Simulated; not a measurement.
# Si2Ge3: what a guessed cell relaxes into

Where does this trial cell of Si2Ge3 go when cell and atoms are let free?

Method: DFT PBE, scalar-relativistic, plane waves, PAW.

1 further run of the same task is left out (it didn't finish).

## Step 1: The structure to begin with

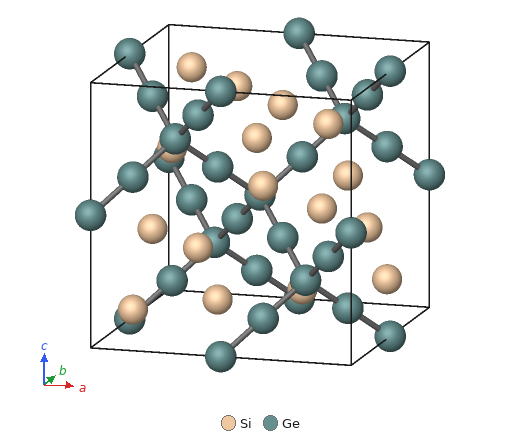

Start, viewed slightly off an axis; silicon light orange, germanium teal. The cell drawn here is the conventional one.

Structure file:

```cif
data_structure
_symmetry_space_group_name_H-M 'P 1'
_symmetry_Int_Tables_number 1
_cell_length_a 6.4925
_cell_length_b 6.4925
_cell_length_c 6.4925
_cell_angle_alpha 60.000
_cell_angle_beta 60.000
_cell_angle_gamma 60.000
_cell_volume 193.52
loop_
_atom_site_label
_atom_site_type_symbol
_atom_site_fract_x
_atom_site_fract_y
_atom_site_fract_z
_atom_site_occupancy
Si1 Si 0.12500 0.12500 0.12500 1
Si2 Si 0.12500 0.12500 0.62500 1
Si3 Si 0.12500 0.62500 0.12500 1
Si4 Si 0.62500 0.12500 0.12500 1
Ge1 Ge 0.62500 0.62500 0.62500 1
Ge2 Ge 0.62500 0.62500 0.12500 1
Ge3 Ge 0.62500 0.12500 0.62500 1
Ge4 Ge 0.12500 0.62500 0.62500 1
Ge5 Ge 0.75000 0.75000 0.75000 1
Ge6 Ge 0.50000 0.50000 0.50000 1
```

The cell is invented: random cell by space group and Wyckoff sites (Fd-3m, No. 227). Lengths come from tabulated atomic sizes and are only a guess.

## Step 2: Probe: one point on a coarse mesh

input.yaml reads:

```yaml
crystal:
  lattice:
    - [0.0, 4.59088417, 4.59088417]
    - [4.59088417, 0.0, 4.59088417]
    - [4.59088417, 4.59088417, 0.0]
  atoms:
    - { symbol: Si, position: [0.125, 0.125, 0.125] }
    - { symbol: Si, position: [0.125, 0.125, 0.625] }
    - { symbol: Si, position: [0.125, 0.625, 0.125] }
    - { symbol: Si, position: [0.625, 0.125, 0.125] }
    - { symbol: Ge, position: [0.625, 0.625, 0.625] }
    - { symbol: Ge, position: [0.625, 0.625, 0.125] }
    - { symbol: Ge, position: [0.625, 0.125, 0.625] }
    - { symbol: Ge, position: [0.125, 0.625, 0.625] }
    - { symbol: Ge, position: [0.75, 0.75, 0.75] }
    - { symbol: Ge, position: [0.5, 0.5, 0.5] }
basis:
  ecutwfc: 420
kpoints:
  mp_grid: { grid: [4, 4, 4] }
hamiltonian:
  xc: pbe
scf:
  occupations: { method: gaussian, width: 0.1 }
  lower_state_search: "off"
output:
  forces: true
  stress: true
  eigenvalues: true
```

Launch:

```console
dft run input.yaml --threads 1 --pin off --max-ram 2560MiB --backend cpu --events-out ev --progress --plain --runs-dir out
```

The log of the run, shortened:

```text
Warning: RAYON_NUM_THREADS=1 ignored (pool sized by the plan → 1); use --threads N
[...]
Pseudopotentials: kind: paw
Pseudopotential: Si, paw, valence charge 4, recommended cutoff 420 eV (normal), Si.paw
Pseudopotential: Ge, paw, valence charge 14, recommended cutoff 420 eV (normal), Ge.paw
Functional definition: PBE
[...]
Crystal: 10 atoms, lattice volume = 193.517 Å³
Basis set: ecut = 420 eV, 3767 PW (Γ), exchange–correlation on 90×90×90 points (8 copies of the dense FFT grid, shifted against one another)
Bands: 60, of which v1, the nominal top of the filled ones, is band 50 counted from 1 (49 counted from 0)
Symmetry: 48 space group operations
Space group: Fd-3m (ITA 227), of the structure as read, at distance tolerance 5.8e-5 Å
[...]
Entropy (-TS):   -0.008758 eV (-0.876 meV/atom)
Fermi energy:    9.162741 eV
[...]
--- Forces (eV/Å), atoms counted from 1 ---
  atom   1  Si     0.00000000     0.00000000     0.00000000
  atom   2  Si     0.00000000     0.00000000    -0.00000000
  atom   3  Si     0.00000000     0.00000000    -0.00000000
  atom   4  Si     0.00000000     0.00000000     0.00000000
  atom   5  Ge    -0.00000000     0.00000000    -0.00000000
  atom   6  Ge     0.00000000     0.00000000     0.00000000
  atom   7  Ge     0.00000000     0.00000000    -0.00000000
  atom   8  Ge     0.00000000     0.00000000     0.00000000
[...]
--- Stress (GPa, compression-positive) ---
       33.051485       0.000000      -0.000000
       -0.000000      33.051485      -0.000000
       -0.000000      -0.000000      33.051485
  P = ⅓ Tr σ = 33.0515 GPa (330.515 kbar)
--- Band table (eV; the first three rows and the last of 8) ---
[...]
```

Wall time 5 s (1 thread of Arm Neoverse V2, shared host); peak memory 0.44 GiB.

From the probe: pressure 33.1 GPa, largest force 0.00 eV/Å, gap on this mesh none (metal). A cheap, loose relaxation comes first.

[end of part 1 of 3]
